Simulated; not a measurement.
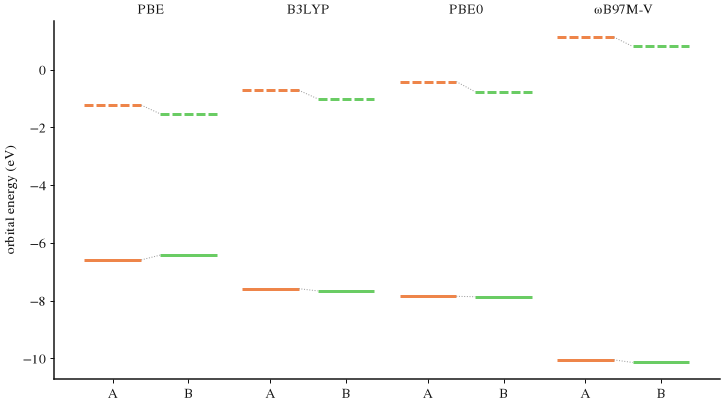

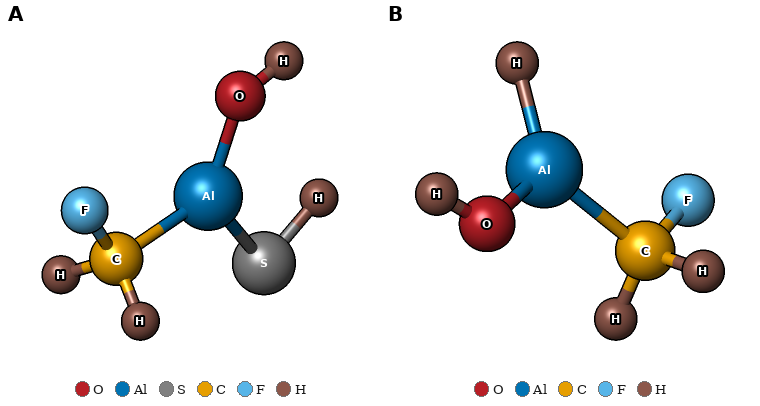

One change: A, CH₄AlFOS (SMILES [OH][Al]([SH])[CH2]F), becomes B, CH₄AlFO (SMILES [OH][AlH][CH2]F). SH on Al is replaced by H. HOMO (solid) and LUMO (dashed) computed in def2-TZVPP at PBE0-D4/def2-TZVP geometries, both minima by their frequencies, gas phase. Empty levels above zero depend strongly on the basis.

Q: What does the change do to HOMO and LUMO?

A: PBE: the HOMO rises by 0.17 eV, the LUMO falls by 0.30 eV, and the separation goes from 5.36 to 4.89 eV. B3LYP: the HOMO falls by 0.08 eV, the LUMO falls by 0.30 eV, and the separation goes from 6.87 to 6.65 eV. PBE0: the HOMO hardly moves, the LUMO falls by 0.35 eV, and the separation goes from 7.44 to 7.10 eV. ωB97M-V: the HOMO falls by 0.09 eV, the LUMO falls by 0.33 eV, and the separation goes from 11.18 to 10.95 eV.

Q: Do the functionals agree on the effect?

A: Not on every direction; the HOMO shift lies between −0.09 and 0.17 eV and the LUMO shift between −0.35 and −0.30 eV, while the separations themselves differ by up to 6.1 eV between functionals.

Caveats: one conformer of each flexible molecule.
